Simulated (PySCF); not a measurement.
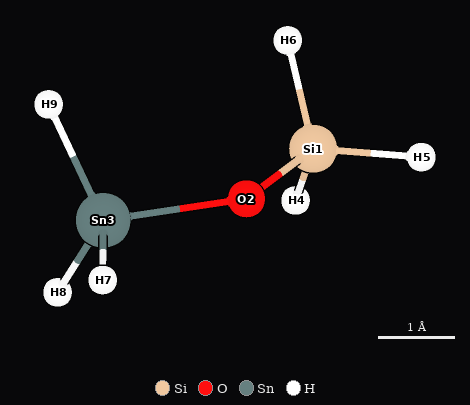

Fig. 1: The structure (ball-and-stick view, seen at a tilt; atoms are numbered from 1 in the order of the input). Sticks mark near contacts. Bond lengths as drawn: H–Si 1.49 Å, H–Sn 1.70 Å, O–Si 1.63 Å and O–Sn 1.96 Å.

Single-point calculation of SnSiH6O

SnSiH6O, computed with CCSD(T)/def2-SVP, RHF, core potentials def2-svp (PySCF 2.14.0).

The geometry comes from this level: PBE0-D4/def2-TZVP.

## Input (calc.py)
```python
from pyscf import gto, scf, cc

mol = gto.M(
    atom='''
Si  -0.707500   1.106300  -0.961800
O    0.549600   0.232700  -0.411000
Sn   0.837100  -1.145700   0.956400
H   -1.786000   0.228100  -1.502000
H   -0.233000   2.004100  -2.046400
H   -1.309600   1.937400   0.121200
H    2.493700  -1.499800   0.829900
H   -0.166000  -2.460900   0.544700
H    0.410100  -0.448400   2.452000
''',
    verbose=3,
    basis='def2-svp',
    ecp={'Sn': 'def2-svp'},
    max_memory=1860,
)

myscf = scf.RHF(mol)
myscf.conv_tol = 1e-10
myscf.kernel()
if not myscf.converged:
    myscf = myscf.newton().run(myscf.mo_coeff, myscf.mo_occ)

mycc = cc.CCSD(myscf, frozen=10)
mycc.kernel()
e_t = mycc.ccsd_t()
energy = mycc.e_tot + e_t
print('Final energy', energy)
```

Launched with:
```bash
OMP_NUM_THREADS=1 python calc.py
```

## Output
```
[file] SyntaxWarning: invalid escape sequence '\W'
  S = {(paw_set(r)[0], bool(re.search(r"spin_orbit\W+true|paw_fr", str((r.get("files") or {}).get("input") or "")) or re.search("(?i)spin.orbit\W+(value\W+)?(true|yes)|value\W+spin-orbit", json.dumps(r.get("inputs"), default=str)))) for r in records}
converged SCF energy = -580.504613508378
E(CCSD) = -580.9562881174978  E_corr = -0.4516746091195194
CCSD(T) correction = -0.0101960078692172
Final energy -580.9664841253671
```

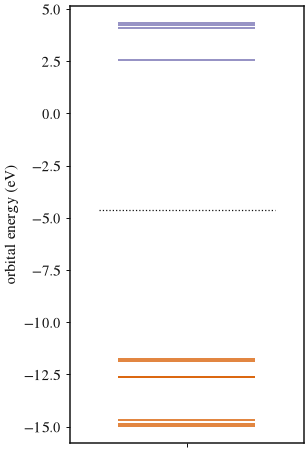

Fig. 2: Orbital energies near the frontier (SCF reference); the dotted line parts filled from empty levels, and levels within 0.02 eV of each other stand side by side. Highest filled −11.75 eV, lowest empty 2.54 eV, 14.29 eV apart.

## Results in brief

- outcome: converged
- total energy: −580.966484 hartree
- SCF energy: −580.504614 hartree
- correlation energy: −0.461871 hartree
- (T) correction: −0.010196 hartree
- basis functions: 88
- T1 diagnostic: 0.011
- HOMO of the SCF reference: −11.75 eV
- LUMO of the SCF reference: 2.54 eV
- hardware: 1 thread of Arm Neoverse V1, 24 GiB of memory available, shared host
- wall time: 52 s
- peak memory: 0.47 GiB
